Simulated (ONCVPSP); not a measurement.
Pseudopotential generation, with input and output: Sb

System: antimony (Sb, Z = 51), core [Kr] 4d10, reference valence 5s2 5p2 (an ion of charge +1), valence charge 5.
Method: ONCV potential, PBEsol, scalar-relativistic, made with ONCVPSP 4.0.1.

The input:
```
# ATOM AND REFERENCE CONFIGURATION
# atsym  z   nc   nv     iexc    psfile
  Sb 51.00    9    2  -116133      upf
#
#   n    l    f
    1    0    2.00
    2    0    2.00
    2    1    6.00
    3    0    2.00
    3    1    6.00
    3    2   10.00
    4    0    2.00
    4    1    6.00
    4    2   10.00
    5    0    2.00
    5    1    2.00
#
# PSEUDOPOTENTIAL AND OPTIMIZATION
# lmax
    2
#
#   l,   rc,      ep,       ncon, nbas, qcut
    0    2.00    0.00    5    8    4.20
    1    1.50    0.00    5    8    4.40
    2    1.50    0.03    4    8    5.70
#
# LOCAL POTENTIAL
# lloc, lpopt,  rc(5),   dvloc0
    1    5    1.50    0.00
#
# VANDERBILT-KLEINMAN-BYLANDER PROJECTORs
# l, nproj, debl
    0    2    2.50
    1    0    3.30
    2    3    3.10
#
# MODEL CORE CHARGE
# icmod, fcfact, rcfact
    3    3.25    1.60
#
# LOG DERIVATIVE ANALYSIS
# epsh1, epsh2, depsh
   -2.00    5.00    0.02
#
# OUTPUT GRID
# rlmax, drl
    6.00    0.01
#
# TEST CONFIGURATIONS
# ncnf
    4
# nvcnf
#   n    l    f
    2
    5    0    2.00
    5    1    3.00
#
    2
    5    0    2.00
    5    1    1.00
#
    2
    5    0    2.00
    5    1    0.00
#
    2
    5    0    2.00
    5    1    2.50
#
```

Hardware: 1 CPU thread, shared host.

Run as:
```bash
oncvpsp.x < Sb.dat > Sb.out
```

Output (extracts):
```
ONCVPSP  (Optimized Norm-Conservinng Vanderbilt PSeudopotential)
scalar-relativistic version 4.0.1

#   n    l    f        energy (Ha)
    1    0    2.00    -1.1134598E+03
    2    0    2.00    -1.6971248E+02
    2    1    6.00    -1.5241599E+02
    3    0    2.00    -3.3516491E+01
    3    1    6.00    -2.7879180E+01
    3    2   10.00    -1.9271162E+01
    4    0    2.00    -5.7757599E+00
    4    1    6.00    -4.0488208E+00
    4    2   10.00    -1.5423010E+00
    5    0    2.00    -7.6106179E-01
    5    1    2.00    -4.4211936E-01

Reference configufation results
  iterations    25
  all-electron total energy (Ha)   -6.47832155D+03

Begin loop to  construct optimized pseudo wave functions
and semi-local pseudopoentials for all angular momenta

   Wellstate for l =  0  n =  7
     eigenvalue =   1.7389
     asymptotic potential =   2.2389
     half-point radius =  3.8221

Calculating optimized projector #   1

 for l=   0

    Fraction of norm inside rc  0.456390
    Optimizing pswf for qcut=   4.20 a_B^-1,  ecut=   8.83 Ha
    Residual kinetic energy error=  1.45D-04 Ha
 ERROR pspot:  first pseudo wave function has node,          program will stop
 ERROR pspot: try changing psp parameters for this l
```

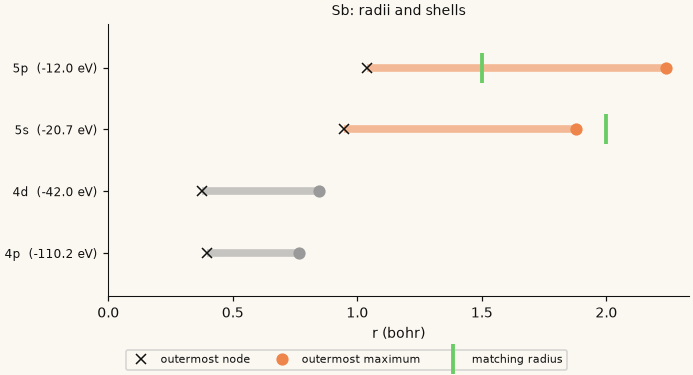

**Figure 1.** Outer shells of the all-electron reference atom: each bar runs from the outermost node (or the nucleus) to the outermost maximum of u(r); the tick is the radius chosen for the pseudo-wave. Shells without a tick have no pseudo-wave of their own. Levels, nodes and maxima are from ld1.x, scalar-relativistic.

- Radii against the shells: 5s: 2.00 bohr, outside the maximum; 5p: 1.50 bohr, between node and maximum.

Outcome:

```
quantity                value
 outcome  ended with an error
```

Diagnosis:

The generator stopped with the message “ERROR pspot: first pseudo wave function has node, program will stop”. In words: the optimised pseudo-wave of the first projector has a node, so the radial equation cannot be inverted for a potential. It was at work on the s channel when it stopped.

Cost: the ONCVPSP run behind this lasted 0.44 s of wall time on one thread (processor not recorded).
